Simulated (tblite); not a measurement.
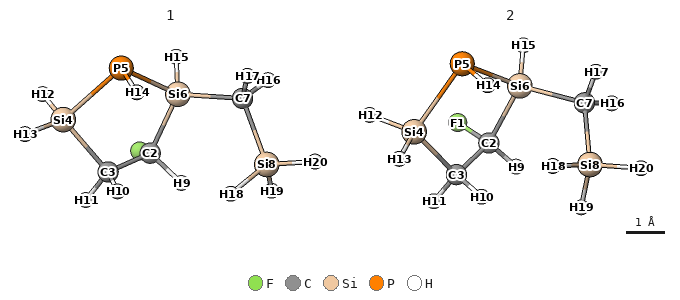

Two geometries of C₃H₁₂FPSi₃, drawn at one scale. One is the start of a relaxation, the other its converged end. The picture is a ball-and-stick view, seen at a tilt.

These are results of GFN2-xTB geometry optimisation, gas phase in tblite, not measurements. 

Which geometry has the lower energy?

Structure 2 is the relaxed one. The largest move after the best rigid fit is that of H19, 1.37 Å. By element the largest moves are H 1.37 Å, F 0.95 Å, Si 0.78 Å, C 0.55 Å, P 0.17 Å. Near-neighbour distances that change, for instance: C2–Si6 1.824 → 1.938 Å, P5–H14 1.458 → 1.383 Å, Si6–C7 1.843 → 1.905 Å, C3–Si4 1.865 → 1.918 Å. Among the angles between lasting bonds that change: C2–C3–H10 117.7° → 108.1°, Si4–P5–H14 104.9° → 95.6°, C3–Si4–P5 95.8° → 104.6°. Among other motions, torsion angles change about Si6–C7 by about 30°, C2–Si6 by about 30°, P5–Si6 by about 20°. Over 171 geometry steps the energy falls by 19.1 kcal/mol.

Timing: the GFN2-xTB geometry optimisation behind this (20 atoms in its input) took 3.4 s of wall time on one thread of Arm Neoverse N1, with a peak memory of 0.18 GiB. The host was shared, so the time is rough.
